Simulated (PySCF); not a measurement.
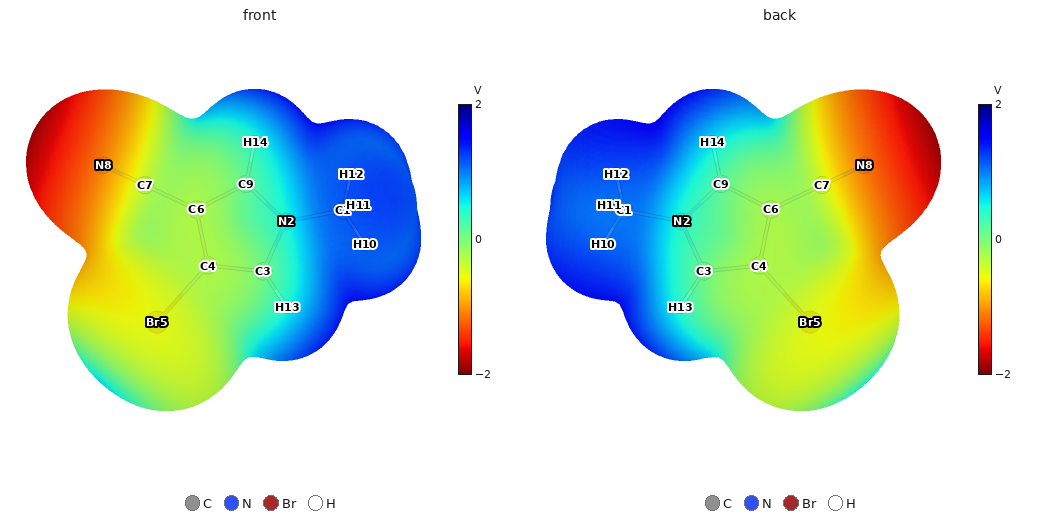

Figure. C₆H₅BrN₂. The electrostatic potential painted on the density surface at 0.001 e/bohr³, seen from the front and from behind; red is negative and blue positive.

Geometry: GFN2-xTB.

These are results of wB97X-D/def2-SVPD, SCF density, gas phase in PySCF, not measurements.

The calculation's input:

```
{"job": {"kind": "uv", "xc": "wB97X-D", "basis": "def2-SVPD", "nstates": 8, "ntriplets": 3}, "charge": 0, "multiplicity": 1}
C     -2.191450    -0.117820     0.158776
N     -0.770388     0.039955     0.019310
C     -0.133521     1.219353    -0.212475
C      1.215156     0.982329    -0.243530
Br     2.554587     2.271728    -0.543072
C      1.408252    -0.406694    -0.015885
C      2.628733    -1.093563     0.031735
N      3.629185    -1.652616     0.069869
C      0.144125    -0.944266     0.143753
H     -2.706958     0.588618    -0.490649
H     -2.502753     0.065138     1.190712
H     -2.478524    -1.131063    -0.118883
H     -0.663820     2.140757    -0.343682
H     -0.133302    -1.962330     0.331855
```

Launched as:

```sh
OMP_NUM_THREADS=1 python probes_run.py task.json out
```

> Describe the electrostatic potential map.

The most negative region (about −1.9 V, or −44 kcal/mol for a unit charge) lies over N8, the most positive (about +1.5 V, or +35 kcal/mol for a unit charge) over H10, H12, H13 and H14. Br5 shows a σ-hole: about +0.6 V, or +14 kcal/mol for a unit charge at the tip opposite its bond, against about −0.5 V, or −12 kcal/mol for a unit charge on its flanks. N8 is a likely acceptor of a hydrogen bond.

> How polar is the molecule by this calculation?

Its dipole moment is 7.60 D.

Run time: the TDDFT wB97X-D/def2-SVPD run behind this (14 atoms in its input) took 74 s on one thread of Arm Neoverse V2, with a peak memory of 1.1 GiB. The host was shared with other jobs, which can slow a run.
